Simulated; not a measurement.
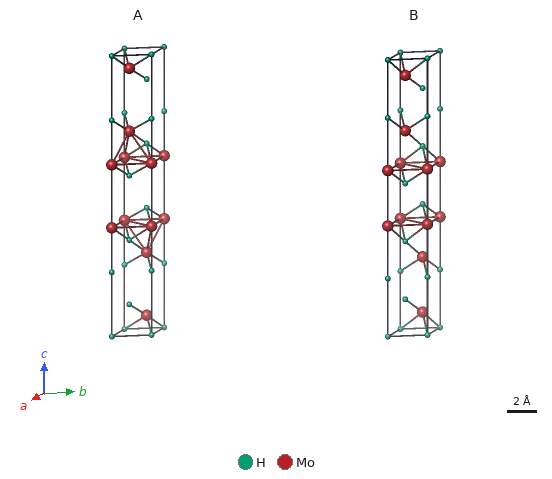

Two geometries of crystalline Mo₂H₃ (built on the tetradymite_166 type) (coarse preliminary run), drawn at one scale. One is the start of a relaxation, the other its converged end. Style: ball-and-stick. Shown: the conventional cell (3 times the calculation's cell), slightly off an axis. Lengths and directions refer to the drawn axes.

Method: DFT PBE, scalar-relativistic, plane waves, PAW. (plane-wave cutoff 420 eV; k-point mesh 6 × 6 × 6; occupations gaussian; smearing width 0.1 eV; no spin polarisation; cell and atoms relaxed; force threshold 0.04 eV/Å; at most 70 steps)

> Which of the two is the end point?

Structure A is the relaxed one. Case: tetradymite type (R-3m, No. 166). The largest moves relative to the cell, 0.40 Å, are those of H atoms. By element the largest moves are H 0.40 Å, Mo 0.25 Å. The drawn cell changes as follows: a = b 2.888 → 2.898 Å (+0.4 %), c 20.080 → 20.367 Å (+1.4 %); the volume changes by +2.2 %. Near-neighbour distances that change, for instance: Mo–Mo 3.154 → 2.778 Å, H–Mo 2.138 → 2.007 Å, H–Mo 2.024 → 1.955 Å, Mo–Mo 2.888 → 2.898 Å. Bond angles that change, for instance: Mo–H–Mo 95.0° → 87.6°, Mo–H–Mo 85.0° → 92.4°, Mo–H–Mo 91.0° → 95.7°. The space group stays R-3m (No. 166). The energy falls by 172 meV per atom in 6 accepted moves (7 points after the start). The largest force component goes from 1.7 to 0.016 eV/Å. The pressure goes from −15.88 to 0.17 GPa. The SCF was repeated once at an unchanged geometry on a basis and grid sized afresh for the cell, which shifted the energy by 0.2 meV per atom at most.

Limits of the set-up: without a dispersion correction the spacing of layers or molecules that only dispersion holds together is unreliable.

Run time: the PBE cell relaxation behind this (5 atoms in its input) took 15 s on one thread of Intel Xeon Platinum 8488C (Sapphire Rapids), with a peak memory of 0.37 GiB. Launch command: `dft run input.yaml --threads 1 --pin off --max-ram 2560MiB --backend cpu --events-out ev --progress --plain --runs-dir out`. The host was shared, and the program was a development build.
